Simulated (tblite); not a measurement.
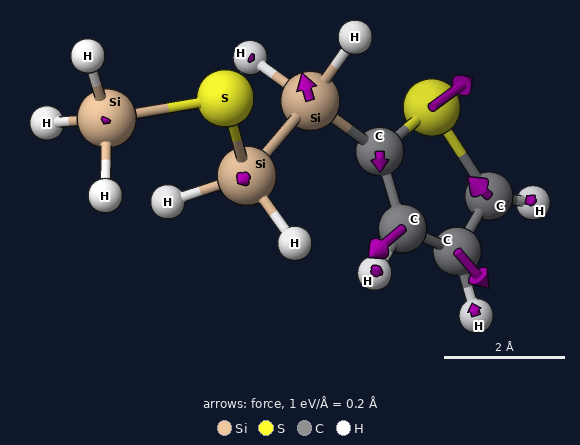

Starting geometry of C4H10S2Si3 with the computed forces as purple arrows. The picture is a ball-and-stick view, seen from a free direction.

The calculation used GFN2-xTB geometry optimisation, gas phase (tblite). 

> Is this structure relaxed? If not, where do the atoms go?

It isn't relaxed: the largest force vector, on an S atom, is 6.26 eV/Å. The final displacements have little in common with the starting forces (cosine between the two patterns 0.11). An H atom moves most after the best rigid fit: 1.08 Å. Largest moves by element: H 1.08 Å, S 1.02 Å, Si 0.49 Å, C 0.37 Å. Near-neighbour distances that change, for instance: C–S 1.889 → 1.717 Å, C–S 1.611 → 1.734 Å, Si–Si 2.211 → 2.308 Å, C–C 1.338 → 1.411 Å. Bond angles that change, for instance: C–C–S 96.9° → 111.9°, S–C–H 133.0° → 119.5°, Si–Si–C 116.6° → 106.4°. Among other motions, torsion angles change about S–Si by about 40°, Si–Si by about 30°. The energy falls by 33.5 kcal/mol in 179 geometry steps.

Run time: the GFN2-xTB geometry optimisation behind this (19 atoms in its input) took 4.2 s of wall time on one thread of Arm Neoverse N1, with a peak memory of 0.18 GiB. The host was shared with other jobs.
